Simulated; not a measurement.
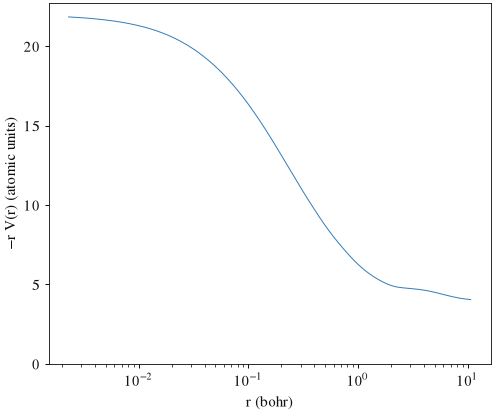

The plot shows the screened charge −r V(r) of the Kohn-Sham potential of spin up for an atom or ion. Computed with the in-house radial solver: scalar-relativistic Kohn-Sham, LDA (Slater exchange, Perdew-Zunger correlation), spin-polarised, spherical densities, finite nucleus.

**Estimate the nuclear charge and the net charge, and name the species.**

The curve was computed for Ti⁴⁺ (Z = 22) in [Ne] 3s2 3p5 4f1 (high spin). Close to the nucleus it reaches 21.8, near the nuclear charge 22; inside the finite nucleus, left of the plot, it would fall to zero. It falls through 13, midway between the nuclear and the ionic charge, at r = 0.21 bohr, and stands at 4.04 at the end of the plot (r = 11 bohr); the net charge is +4. The exact potential would level off one unit above the net charge. The configuration can't be read off this curve.

Time and hardware: the run behind this took 0.12 s on one thread of Arm Neoverse V2. The host was shared with other jobs.
